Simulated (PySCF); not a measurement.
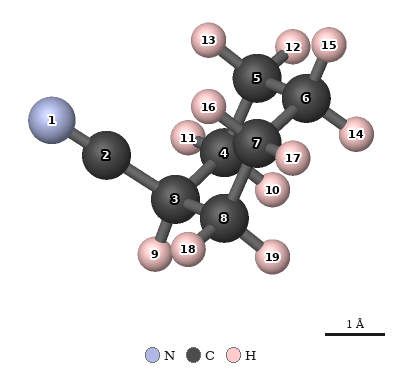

Starting structure of C₇H₁₁N. A ball-and-stick model, seen from a free direction.

The start comes from GFN2-xTB.

Computed with PBE0-D3(BJ)/def2-SVP geometry optimisation, gas phase (PySCF 2.14.0, density-fitted response routines).

```xyz
19

N     2.3152    0.5403   -1.9519
C     1.8599    0.4063   -0.9115
C     1.2847    0.2376    0.4025
C     0.2042    1.3023    0.6443
C    -0.9745    1.0989   -0.3030
C    -1.5579   -0.3014   -0.1389
C    -0.4894   -1.3572   -0.4062
C     0.6934   -1.1734    0.5399
H     2.0964    0.3668    1.1302
H    -0.1370    1.2211    1.6794
H     0.6306    2.2984    0.5045
H    -1.7413    1.8490   -0.0993
H    -0.6358    1.2339   -1.3330
H    -1.9394   -0.4195    0.8787
H    -2.3939   -0.4369   -0.8272
H    -0.1412   -1.2700   -1.4380
H    -0.9107   -2.3561   -0.2767
H     1.4631   -1.9186    0.3262
H     0.3639   -1.3121    1.5725
```

**Predict the outcome.**

N1 moves most after the best rigid fit: 0.076 Å. Largest moves by element: N 0.076 Å, H 0.061 Å, C 0.057 Å. Near-neighbour distances that change, for instance: C2–C3 1.444 → 1.465 Å, N1–C2 1.144 → 1.158 Å, C6–H14 1.093 → 1.105 Å, C4–H10 1.093 → 1.103 Å. After 3 geometry steps the energy has fallen by 1.38 kcal/mol. Largest force component: 1.8 eV/Å at the start, 0.0097 eV/Å at the end. The run took about 50 core-seconds on a shared host.

The structure at the end:

```xyz
19

N     2.3893    0.5523   -1.9638
C     1.9157    0.4171   -0.9159
C     1.2899    0.2390    0.3966
C     0.2070    1.3064    0.6309
C    -0.9923    1.1038   -0.2875
C    -1.5682   -0.3026   -0.1537
C    -0.5033   -1.3689   -0.3922
C     0.6977   -1.1750    0.5259
H     2.0921    0.3661    1.1428
H    -0.1106    1.2255    1.6846
H     0.6361    2.3122    0.5034
H    -1.7622    1.8597   -0.0666
H    -0.6798    1.2755   -1.3327
H    -1.9872   -0.4284    0.8615
H    -2.4079   -0.4391   -0.8534
H    -0.1659   -1.3234   -1.4427
H    -0.9247   -2.3759   -0.2460
H     1.4746   -1.9282    0.3239
H     0.3900   -1.3067    1.5775
```

After the run, drawn alike:

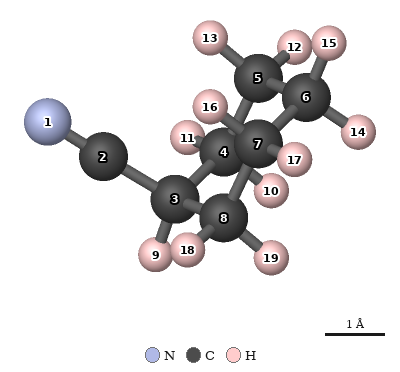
